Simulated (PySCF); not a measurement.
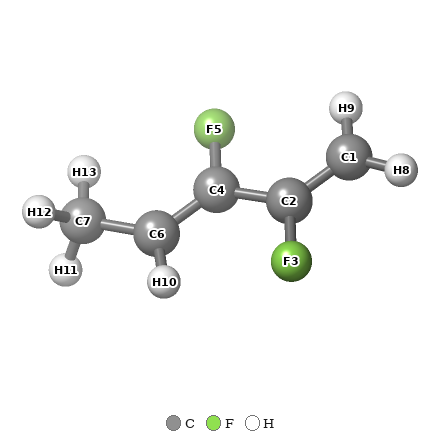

C₅H₆F₂, SMILES C=C(F)/C(F)=C/C. Vertical core-electron binding energies by ΔSCF (PBE, pcX-2 on the ionised atom, pcseg-1 elsewhere, spin-free X2C; PySCF, at a PBE0-D3(BJ)/def2-SVP geometry (no frequency check)), gas phase, against the vacuum level. One atom of each kind was ionised; within a panel, areas follow the number of like atoms, each panel is scaled alone, Gaussians of 1.0 eV full width. Only the regions named are shown. Lines closer than the width merge in the curve.

> Predict the C 1s and F 1s photoelectron lines.

```csv
level,atoms,binding energy (eV)
C 1s,C2,292.3
C 1s,C4,292.0
C 1s,C7,290.2
C 1s,C6,289.6
C 1s,C1,289.3
F 1s,F3,692.1
F 1s,F5,692.1
```

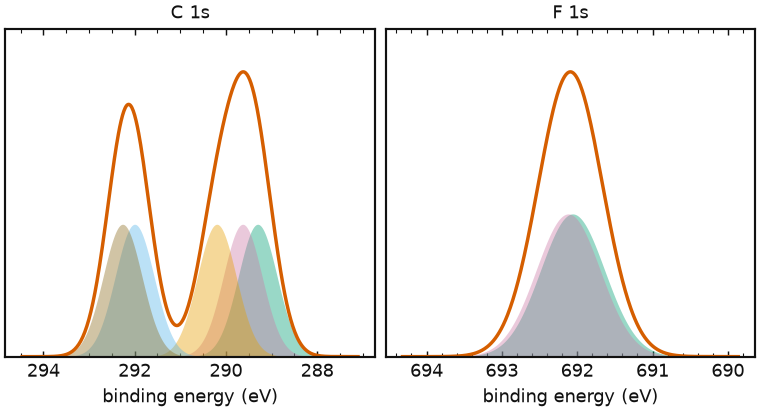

Note: one conformer of a flexible molecule.

Cost: the PySCF run behind this (13 atoms in its input) took 30 s of wall time on one thread of Arm Neoverse V1, with a peak memory of 0.6 GiB. The host was shared with other jobs.
